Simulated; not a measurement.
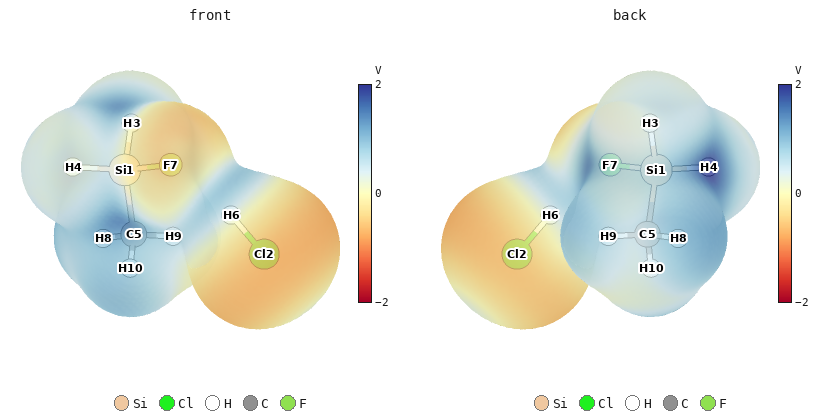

*CH5FSi···HCl. The electrostatic potential painted on the density surface at 0.002 e/bohr³, seen from the front and from behind; red is negative and blue positive.*

The product side of a reaction path; geometry: PBE0-D4/def2-TZVP.

All numbers below come from an electronic-structure code, RKS PBE0-D4/def2-TZVPP.

```xyz
10

Si   -1.1139    0.1143   -0.3511
Cl    2.9568    1.3577   -0.4001
H    -1.6450   -0.6224   -1.5234
H    -2.2247    0.7323    0.4127
C    -0.0321   -0.9437    0.7124
H     1.7225    1.5317   -0.7185
F    -0.2297    1.3361   -0.9404
H    -0.6123   -1.7781    1.1167
H     0.8032   -1.3538    0.1408
H     0.3752   -0.3742    1.5507
```

Q: Describe the electrostatic potential map.

A: The most negative region (about −0.7 V) lies over Cl2, the most positive (about +1.8 V) over Si1. Cl2 shows a σ-hole: about +0.2 V at the tip opposite its bond, against about −0.6 V on its flanks.

Time and hardware: the PBE0-D4/def2-TZVPP run behind this (10 atoms in its input) took 5.5 s (wall time) on 4 threads of AMD EPYC. Command: `dft run in.yaml --threads 4 --pin off --events-out ev --progress --plain --max-ram 9574MiB`. The host was shared with other jobs. The program was a development build.
